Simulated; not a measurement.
**C3H3BN2 (SMILES CB(C#N)C#N) at PBE/def2-SVP**

Aim: the electronic atomisation energy of C3H3BN2 at PBE/def2-SVP, from 5 runs. 

The calculation is run with an electronic-structure code.

69 further runs of the same task are left out: 69 set aside as unsound or not needed.

### Step 1. The structure to begin with

The species is C3H3BN2 (9 atoms), meant as a singlet with charge 0. As SMILES, `CB(C#N)C#N`. The shape is that of a PBE0-D4/def2-TZVP optimisation.

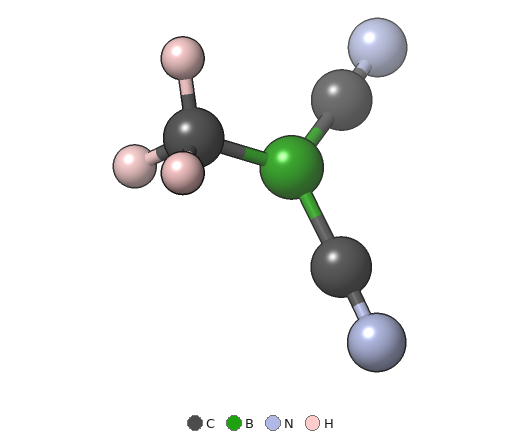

The structure, seen from a chosen angle (carbon dark grey, boron green, nitrogen light blue, hydrogen pink).

### Step 2. The energy at PBE/def2-SVP

run.yaml reads:

```yaml
basis:
  gaussian: {orbitals: def2-SVP}
crystal:
  periodic: [false, false, false]
  atoms:
    - {symbol: C, position_ang: [-0.394000, -0.580900, 0.985200]}
    - {symbol: B, position_ang: [0.161500, 0.158400, -0.251000]}
    - {symbol: C, position_ang: [0.828000, -0.599000, -1.404100]}
    - {symbol: "N", position_ang: [1.327400, -1.198500, -2.252300]}
    - {symbol: C, position_ang: [0.022200, 1.676300, -0.406500]}
    - {symbol: "N", position_ang: [-0.094800, 2.819700, -0.490600]}
    - {symbol: H, position_ang: [-1.433900, -0.843700, 0.730200]}
    - {symbol: H, position_ang: [0.116700, -1.521300, 1.194100]}
    - {symbol: H, position_ang: [-0.444700, 0.042800, 1.878000]}
accuracy: high
output: {orbitals: {seedname: orbitals}}
hamiltonian: {xc: pbe}
```

Run with:

```sh
$ dft run run.yaml --threads 1 --pin off --max-ram 3480MiB --events-out events.jsonl --progress --plain --runs-dir runs
```

The program printed:

```text
Warning: RAYON_NUM_THREADS=1 ignored (pool sized by the plan → 1); use --threads N
Functional definition: PBE
  name "PBE"
  parameter kappa = 0.804
  parameter beta = 0.06672455060314922
  exchange = pbe_x(kappa = kappa, mu = beta*pi^2/3)
  correlation = pbe_c(beta = beta)
2325 factors; integrals over basis functions are off by at most 3.3e-9 eV
mean field evaluation 1: about -6791.4660 eV, gradient 6.5e1 eV
mean field evaluation 2: about -6774.6917 eV, gradient 1.0e2 eV
mean field evaluation 4: about -6801.4962 eV, gradient 6.1e0 eV
mean field evaluation 8: about -6801.5870 eV, gradient 1.4e-1 eV
mean field evaluation 16: about -6801.5871 eV, gradient 2.3e-5 eV
mean field -6801.58707903 eV, -249.9537148732 hartree, gradient 3.7e-8 eV, S^2 0.000000; 0 other end points of the search recorded, 0 dependent functions left out
reference -6801.58708175 eV, -249.9537149731 hartree; 20, 20 occupied and 79, 79 virtual orbitals, 2325 factors
Total energy: -6801.58708175 eV, -249.9537149731 hartree
```

It took 2.9 s on 1 thread of AMD EPYC 9R45 (Zen 5), shared host; peak memory 0.28 GiB.

### Step 3. The B atom

run.yaml reads:

```yaml
crystal:
  periodic: [false, false, false]
  atoms:
    - {symbol: B, position_ang: [0.000000, 0.000000, 0.000000]}
basis:
  gaussian:
    orbitals: def2-SVP
hamiltonian:
  xc: pbe
accuracy: high
magnetization:
  spin_polarized: true
  initial_magnetization: 1
```

Run the same way, it converges to -24.58153 Eh (log not shown).

### Step 4. The C atom

job.yaml reads:

```yaml
crystal:
  periodic: [false, false, false]
  atoms:
    - {symbol: C, position_ang: [0.000000, 0.000000, 0.000000]}
basis:
  gaussian:
    orbitals: def2-SVP
hamiltonian:
  xc: {name: PBE}
magnetization:
  spin_polarized: true
  initial_magnetization: 2
accuracy: high
```

Run the same way, it converges to -37.75124 Eh (log not shown).

### Step 5. The H atom

in.yaml reads:

```yaml
crystal:
  periodic: [false, false, false]
  atoms:
    - {symbol: H, position_ang: [0.000000, 0.000000, 0.000000]}
basis:
  gaussian: {orbitals: def2-SVP}
hamiltonian: {xc: pbe}
magnetization: {spin_polarized: true, initial_magnetization: 1}
accuracy: high
```

Run the same way, it converges to -0.49863 Eh (log not shown).

### Step 6. The N atom, same level

input.yaml reads:

```yaml
crystal:
  periodic: [false, false, false]
  atoms:
    - {symbol: N, position_ang: [0.000000, 0.000000, 0.000000]}
basis:
  gaussian:
    orbitals: def2-SVP
total_charge: 0
magnetization:
  spin_polarized: true
  initial_magnetization: 3
hamiltonian:
  xc: pbe
accuracy: high
```

Run with:

```sh
$ dft run input.yaml --threads 1 --pin off --max-ram 3480MiB --events-out events.jsonl --progress --plain --runs-dir runs
```

The program printed, shortened:

```text
Warning: RAYON_NUM_THREADS=1 ignored (pool sized by the plan → 1); use --threads N
[... 6 set-up lines as earlier in the session ...]
95 factors; integrals over basis functions are off by at most 1.2e-9 eV
mean field evaluation 1: about -1481.9075 eV, gradient 6.2e0 eV
mean field evaluation 2: about -1481.9942 eV, gradient 4.7e0 eV
mean field evaluation 4: about -1482.1113 eV, gradient 1.4e-2 eV
mean field evaluation 8: about -1482.1111 eV, gradient 9.3e-6 eV
mean field -1482.11109517 eV, -54.4665781364 hartree, gradient 1.0e-9 eV, S^2 3.751994; 0 other end points of the search recorded, 0 dependent functions left out
reference -1482.11109625 eV, -54.4665781763 hartree; 5, 2 occupied and 9, 12 virtual orbitals, 95 factors
Total energy: -1482.11109625 eV, -54.4665781763 hartree
```

Run time: 0.16 s. Hardware: 1 thread of AMD EPYC 9R45 (Zen 5), shared host.

### Step 7. Summary of results

At PBE/def2-SVP:

| quantity | value |
| --- | --- |
| molecule: total energy | -249.95371 Eh |
| molecule: HOMO energy | -8.62 eV |
| molecule: LUMO energy | -4.48 eV |
| molecule: HOMO–LUMO gap | 4.14 eV |
| B atom: total energy | -24.58153 Eh |
| B atom: ⟨S²⟩ | 0.752 |
| C atom: total energy | -37.75124 Eh |
| C atom: ⟨S²⟩ | 2.002 |
| H atom: total energy | -0.49863 Eh |
| H atom: ⟨S²⟩ | 0.750 |
| N atom: total energy | -54.46658 Eh |
| N atom: ⟨S²⟩ | 3.752 |
| electronic atomisation energy | 45.972 eV |

**Reading.** Taking the molecule apart into free atoms costs 45.97 eV (4436 kJ/mol), before zero-point energy and without spin-orbit coupling.
